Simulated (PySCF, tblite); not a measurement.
# C4H13PSi2: infrared bands, NMR shifts, electronic excitations, core binding energies and K edges in gas and solvents

Aim: compute the infrared bands, NMR shifts, electronic excitations, core binding energies and K edges of C4H13PSi2 (`C[C@@H]1C[C@@H]1[SiH2]P[SiH3]`), and see what a dielectric continuum does where one was used.

The runs use tblite 0.8.0 and PySCF 2.14.0, with density-fitted response routines of our own; the level of theory stands in each step. All values are computed, except where a source is named. Atoms count from 0, in the outputs and in this text.

**1. Starting geometry**

20 atoms, charge 0, multiplicity 1; geometry from: force field or distance geometry start.

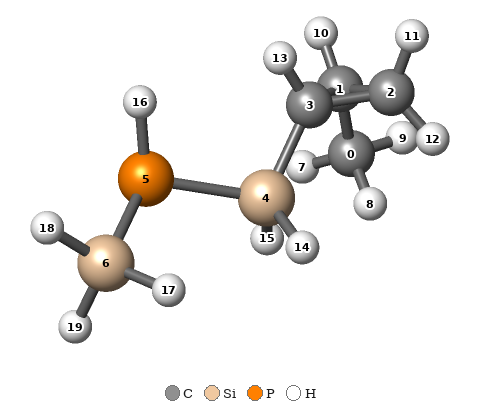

As it starts; carbon grey, silicon light orange, phosphorus orange, hydrogen white, atoms numbered; sticks join atoms by distance.

**2. Relaxing the molecule with GFN2-xTB**

The job: settings as JSON, then the geometry in Å.

```
{"job": {"kind": "relax", "xc": "GFN2-xTB", "basis": "xTB"}, "charge": 0, "multiplicity": 1}
C     -2.174700    -0.242000    -1.664400
C     -2.072200    -0.830900    -0.283800
C     -2.287900     0.194900     0.815700
C     -0.936400    -0.373000     0.626600
Si     0.414100     0.486800    -0.255600
P      2.226900    -0.765000    -0.007900
Si     4.001600     0.511300     0.248600
H     -1.619800    -0.785800    -2.419500
H     -1.851600     0.831700    -1.613300
H     -3.284300    -0.187100    -1.875400
H     -2.342900    -1.889800    -0.104600
H     -2.843700    -0.203300     1.708800
H     -2.567400     1.209400     0.468900
H     -0.607600    -1.058200     1.462000
H      0.645400     1.871700     0.162600
H      0.155600     0.519100    -1.707700
H      1.984900    -1.629900     1.137800
H      3.608500     1.794500     0.811600
H      4.959100    -0.193200     1.138800
H      4.587200     0.749400    -1.061900
```

Run with:

```console
> OMP_NUM_THREADS=1 python probes_run.py task.json out
```

This one command runs all jobs of the session in turn.

Log:

```text
step      E/eV     max force
  0    -574.63569    1.766
  1    -574.88273    1.091
  2    -575.00825    0.791
  3    -575.08373    0.941
  4    -575.16573    0.749
  5    -575.21768    0.583
  6    -575.25844    0.453
  7    -575.28640    0.405
  8    -575.30668    0.366
  9    -575.32573    0.298
 10    -575.34638    0.334
 11    -575.36821    0.433
 12    -575.38765    0.385
 13    -575.40311    0.256
 14    -575.41809    0.277
 15    -575.43133    0.327
 16    -575.44241    0.309
 17    -575.45182    0.254
 18    -575.45909    0.164
 19    -575.46459    0.163
 20    -575.46953    0.187
 21    -575.47484    0.222
 22    -575.48062    0.188
 23    -575.48537    0.124
 24    -575.48810    0.111
 25    -575.48972    0.104
 26    -575.49120    0.093
 27    -575.49300    0.111
 28    -575.49513    0.147
 29    -575.49716    0.128
 30    -575.49856    0.070
 31    -575.49938    0.062
 32    -575.49999    0.053
 33    -575.50065    0.066
 34    -575.50141    0.072
 35    -575.50208    0.053
 36    -575.50250    0.045
 37    -575.50276    0.049
 38    -575.50300    0.056
 39    -575.50326    0.052
 40    -575.50355    0.042
 41    -575.50386    0.043
 42    -575.50419    0.038
 43    -575.50454    0.043
 44    -575.50485    0.038
 45    -575.50508    0.033
 46    -575.50530    0.031
 47    -575.50556    0.042
 48    -575.50591    0.052
 49    -575.50631    0.048
 50    -575.50670    0.050
 51    -575.50705    0.051
 52    -575.50738    0.044
 53    -575.50768    0.043
 54    -575.50792    0.029
 55    -575.50812    0.035
 56    -575.50834    0.037
 57    -575.50864    0.051
 58    -575.50904    0.059
 59    -575.50944    0.048
 60    -575.50976    0.037
 61    -575.51002    0.034
 62    -575.51029    0.044
 63    -575.51067    0.059
 64    -575.51113    0.060
 65    -575.51159    0.049
 66    -575.51201    0.045
 67    -575.51243    0.053
 68    -575.51291    0.064
 69    -575.51342    0.061
 70    -575.51391    0.061
 71    -575.51434    0.061
 72    -575.51479    0.049
 73    -575.51527    0.068
 74    -575.51578    0.081
 75    -575.51623    0.074
 76    -575.51666    0.056
 77    -575.51705    0.062
 78    -575.51760    0.075
 79    -575.51822    0.081
 80    -575.51888    0.065
 81    -575.51947    0.059
 82    -575.51999    0.056
 83    -575.52046    0.070
 84    -575.52093    0.067
 85    -575.52134    0.039
 86    -575.52163    0.035
 87    -575.52185    0.039
 88    -575.52210    0.042
 89    -575.52241    0.047
 90    -575.52271    0.043
 91    -575.52294    0.044
 92    -575.52310    0.025
 93    -575.52325    0.024
 94    -575.52347    0.028
 95    -575.52374    0.043
 96    -575.52422    0.053
 97    -575.52472    0.047
 98    -575.52513    0.036
 99    -575.52546    0.036
100    -575.52584    0.042
101    -575.52635    0.048
102    -575.52700    0.057
103    -575.52764    0.051
104    -575.52808    0.041
105    -575.52834    0.034
106    -575.52851    0.034
107    -575.52869    0.036
108    -575.52898    0.037
109    -575.52933    0.054
110    -575.52969    0.044
111    -575.52995    0.035
112    -575.53013    0.033
113    -575.53031    0.031
114    -575.53059    0.045
115    -575.53094    0.049
116    -575.53132    0.042
117    -575.53168    0.048
118    -575.53200    0.044
119    -575.53229    0.042
120    -575.53255    0.042
121    -575.53276    0.028
122    -575.53289    0.031
123    -575.53302    0.025
124    -575.53314    0.027
125    -575.53328    0.029
126    -575.53343    0.028
127    -575.53357    0.027
128    -575.53369    0.024
129    -575.53379    0.020
130    -575.53389    0.022
131    -575.53400    0.024
132    -575.53412    0.032
133    -575.53424    0.028
134    -575.53435    0.024
135    -575.53444    0.018
136    -575.53452    0.017
137    -575.53458    0.018
138    -575.53463    0.015
139    -575.53470    0.016
140    -575.53479    0.019
141    -575.53489    0.029
142    -575.53500    0.031
143    -575.53515    0.038
144    -575.53534    0.038
145    -575.53556    0.029
146    -575.53577    0.031
147    -575.53599    0.046
148    -575.53625    0.068
149    -575.53663    0.077
150    -575.53711    0.058
151    -575.53752    0.054
152    -575.53788    0.051
153    -575.53829    0.073
154    -575.53882    0.081
155    -575.53921    0.078
156    -575.53951    0.043
157    -575.53971    0.032
158    -575.53994    0.028
159    -575.54010    0.024
160    -575.54021    0.016
161    -575.54027    0.015
162    -575.54034    0.021
163    -575.54041    0.030
164    -575.54049    0.036
165    -575.54056    0.022
166    -575.54063    0.021
167    -575.54070    0.023
168    -575.54076    0.019
169    -575.54084    0.019
170    -575.54092    0.019
171    -575.54100    0.025
172    -575.54107    0.019
173    -575.54114    0.014
174    -575.54119    0.013
175    -575.54125    0.018
176    -575.54132    0.022
177    -575.54140    0.023
178    -575.54151    0.024
179    -575.54166    0.024
180    -575.54182    0.033
181    -575.54196    0.030
182    -575.54207    0.027
183    -575.54218    0.029
184    -575.54232    0.037
185    -575.54248    0.036
186    -575.54265    0.028
187    -575.54281    0.026
188    -575.54297    0.023
189    -575.54310    0.032
190    -575.54320    0.037
191    -575.54329    0.021
192    -575.54339    0.020
193    -575.54347    0.027
194    -575.54358    0.030
195    -575.54369    0.023
196    -575.54376    0.019
197    -575.54380    0.021
198    -575.54385    0.022
199    -575.54388    0.014
200    -575.54391    0.010
201    -575.54392    0.006
```

Hardware: 1 thread of Intel Xeon at 2.50GHz, shared host.

Relaxation path: (not every step is listed)

```
step  energy from step 0 (eV)  largest force (eV/Å)
   0                   0.0000                1.7662
   1                  -0.2470                1.0913
   2                  -0.3726                0.7912
   3                  -0.4480                0.9414
   4                  -0.5300                0.7489
   5                  -0.5820                0.5830
   6                  -0.6227                0.4526
   7                  -0.6507                0.4046
   8                  -0.6710                0.3662
  26                  -0.8555                0.0928
  44                  -0.8692                0.0379
  62                  -0.8746                0.0435
  80                  -0.8832                0.0650
  98                  -0.8894                0.0360
 116                  -0.8956                0.0420
 134                  -0.8987                0.0242
 152                  -0.9022                0.0505
 170                  -0.9052                0.0187
 188                  -0.9073                0.0230
 196                  -0.9081                0.0192
 197                  -0.9081                0.0212
 198                  -0.9082                0.0220
 199                  -0.9082                0.0140
 200                  -0.9082                0.0103
 201                  -0.9082                0.0065
```

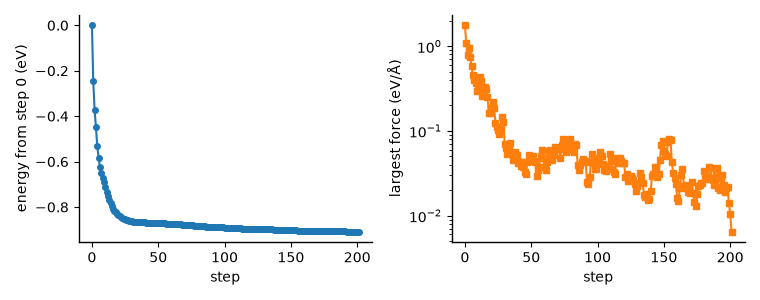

Energy and force, step by step.

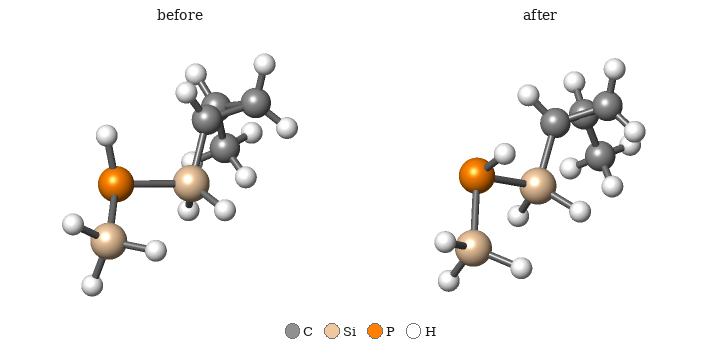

Before and after, at one scale.

Distances of close pairs at the start and the end, largest changes first:

| bond | before (Å) | after (Å) | change (Å) |
| --- | --- | --- | --- |
| P5–H16 | 1.456 | 1.378 | -0.078 |
| C3–Si4 | 1.828 | 1.883 | +0.055 |
| C2–H11 | 1.125 | 1.081 | -0.044 |
| C3–H13 | 1.129 | 1.086 | -0.043 |
| C0–H9 | 1.131 | 1.089 | -0.042 |
| C0–H8 | 1.122 | 1.086 | -0.036 |
| C2–C3 | 1.478 | 1.509 | +0.030 |
| C1–C2 | 1.519 | 1.491 | -0.028 |

The end geometry stands in the next job.

**3. Harmonic vibrations with GFN2-xTB**

The job: settings as JSON, then the geometry in Å.

```
{"job": {"kind": "ir", "xc": "GFN2-xTB", "basis": "xTB"}, "charge": 0, "multiplicity": 1}
C     -2.420025     0.048215    -1.660746
C     -2.256578    -0.733678    -0.384561
C     -2.085572    -0.023534     0.915310
C     -0.929484    -0.791856     0.324739
Si     0.591481     0.100447    -0.334693
P      2.337604    -0.866676     0.669630
Si     3.968861     0.589522     0.267420
H     -2.040929    -0.520158    -2.508209
H     -1.877343     0.987919    -1.607045
H     -3.472719     0.264447    -1.838083
H     -2.845332    -1.644965    -0.366773
H     -2.567429    -0.416951     1.798785
H     -2.036639     1.055184     0.894492
H     -0.712796    -1.736764     0.814072
H      0.498085     1.548314    -0.082131
H      0.793900    -0.097125    -1.775282
H      2.046152    -0.402022     1.933924
H      3.563244     1.985861     0.450333
H      5.056916     0.281997     1.194283
H      4.383456     0.382499    -1.118197
```

Log:

```text
mode    cm-1     km/mol
  1      26.1      0.49
  2      36.2      0.85
  3      64.3      0.16
  4      80.9      0.54
  5     126.6      0.69
  6     155.7      0.10
  7     203.0      0.05
  8     238.8      0.33
  9     368.6      0.42
 10     397.0     16.58
 11     450.7     52.40
 12     459.2     12.92
 13     474.8      8.45
 14     511.4     25.58
 15     530.6     95.75
 16     574.8     13.91
 17     652.7    105.83
 18     687.3     51.85
 19     697.1    469.91
 20     745.8     89.28
 21     757.0    329.34
 22     771.4     95.06
 23     785.8    231.10
 24     791.9    276.94
 25     835.7      0.69
 26     871.9      5.52
 27     924.7     12.83
 28     955.8     20.44
 29    1043.2      7.25
 30    1059.1      2.15
 31    1072.9      2.99
 32    1088.5     11.68
 33    1114.8     19.18
 34    1172.1      1.77
 35    1231.7      1.17
 36    1301.5      7.62
 37    1399.8     10.53
 38    1419.5     12.14
 39    1477.5     10.20
 40    1493.1      4.69
 41    1499.4      3.58
 42    2160.1    196.63
 43    2209.0    142.49
 44    2230.2    264.42
 45    2263.6    138.95
 46    2275.6    249.47
 47    2347.6    227.54
 48    3008.9     21.65
 49    3013.7     48.63
 50    3021.6     18.25
 51    3027.1     40.31
 52    3049.6     43.81
 53    3077.2     31.96
 54    3087.8     42.78
```

The strongest bands and the atoms that carry them (share of the mass-weighted mode):

```
cm⁻¹  km/mol                                   atoms
 697   469.9  H15 36 %, H16 21 %, H14 14 %, Si4 14 %
 757   329.3            H19 46 %, H18 35 %, H16 12 %
 786   231.1  H15 25 %, H14 25 %, H18 24 %, H17 21 %
 792   276.9  H17 39 %, H19 16 %, H14 15 %, H15 15 %
2160   196.6                                H14 95 %
2230   264.4                                H17 96 %
2276   249.5                      H19 80 %, H18 14 %
2348   227.5                                H16 94 %
```

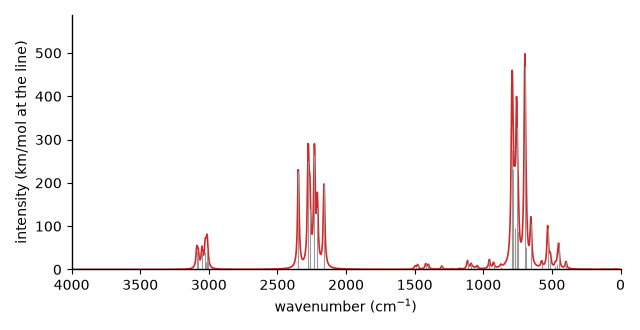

The infrared spectrum from these modes, unscaled. Lines are broadened to a width of 14 cm⁻¹ (Lorentzian).

**4. Optimising the geometry at PBE0-D3(BJ)/def2-SVP**

The job: settings as JSON, then the geometry in Å.

```
{"job": {"xc": "PBE0", "basis": "def2-SVP", "d3": "d3bj", "grid": 1, "shake": 0.01, "kind": "geom"}, "charge": 0, "multiplicity": 1}
C     -2.399620     0.022660    -1.656570
C     -2.262260    -0.738200    -0.386720
C     -2.105770    -0.025850     0.906660
C     -0.896250    -0.789600     0.321210
Si     0.588670     0.093770    -0.345240
P      2.333700    -0.861860     0.667240
Si     3.978440     0.587520     0.267660
H     -2.025470    -0.514710    -2.513260
H     -1.879170     0.993320    -1.587690
H     -3.475420     0.262010    -1.828060
H     -2.854200    -1.647880    -0.357950
H     -2.561630    -0.416040     1.805490
H     -2.064920     1.065400     0.884900
H     -0.729480    -1.734000     0.821080
H      0.493640     1.537550    -0.081870
H      0.793370    -0.083070    -1.767810
H      2.048090    -0.390910     1.931870
H      3.553990     1.991700     0.456160
H      5.054770     0.274170     1.196570
H      4.358520     0.389400    -1.113280
```

Log:

```text
step   0  E = -1079.61144013  max force = 0.033559
step   1  E = -1079.61887139  max force = 0.004685
step   2  E = -1079.61923328  max force = 0.001374
step   3  E = -1079.61939404  max force = 0.001289
step   4  E = -1079.61949372  max force = 0.001141
step   5  E = -1079.61959865  max force = 0.001524
step   6  E = -1079.61972003  max force = 0.001702
step   7  E = -1079.61984532  max force = 0.001382
step   8  E = -1079.61991872  max force = 0.000839
step   9  E = -1079.61996265  max force = 0.000462
step  10  E = -1079.62001003  max force = 0.000549
step  11  E = -1079.62002936  max force = 0.000662
step  12  E = -1079.62005931  max force = 0.000457
step  13  E = -1079.62006676  max force = 0.000411
optimisation converged
```

It took 9.4 min on 1 thread of Intel Xeon at 2.50GHz, shared host; peak memory 0.75 GiB.

Relaxation path:

```
step  energy from step 0 (eV)  largest force component (eV/Å)
   0                   0.0000                          1.7257
   1                  -0.2022                          0.2409
   2                  -0.2121                          0.0707
   3                  -0.2164                          0.0663
   4                  -0.2191                          0.0587
   5                  -0.2220                          0.0784
   6                  -0.2253                          0.0875
   7                  -0.2287                          0.0711
   8                  -0.2307                          0.0431
   9                  -0.2319                          0.0238
  10                  -0.2332                          0.0282
  11                  -0.2337                          0.0340
  12                  -0.2345                          0.0235
  13                  -0.2347                          0.0211
```

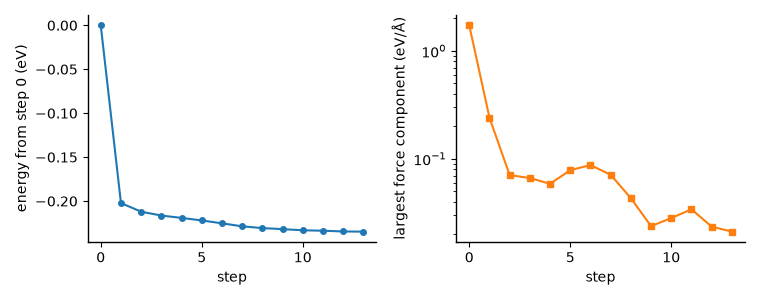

Energy and largest force along the relaxation.

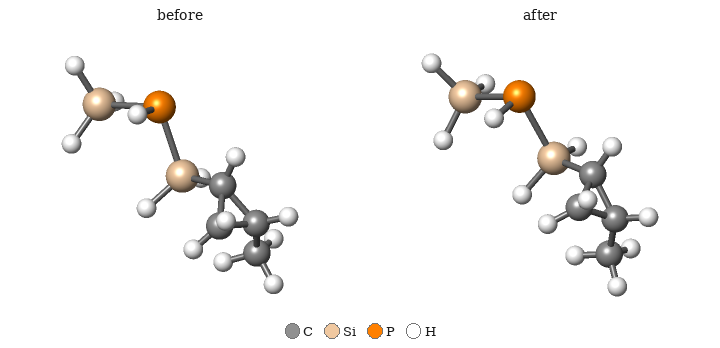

Before and after, at one scale.

Close pairs (by a distance rule), those that changed most:

```csv
bond,before (Å),after (Å),change (Å)
P5–H16,1.379,1.430,+0.051
Si4–H15,1.448,1.496,+0.048
Si6–H19,1.446,1.494,+0.048
Si6–H18,1.456,1.494,+0.038
Si4–P5,2.232,2.267,+0.034
C2–C3,1.546,1.514,-0.032
P5–Si6,2.228,2.259,+0.031
Si4–H14,1.471,1.498,+0.027
```

The next job starts from the end point, and lists it.

| at the end point | value |
| --- | --- |
| point group (found at 0.08 Å tolerance) | C1 |
| rotational constants (GHz, main isotopes) | 3.569, 0.583, 0.539 |
| dipole moment (D) | 1.65 |

(Part 1 of 4 ends here.)
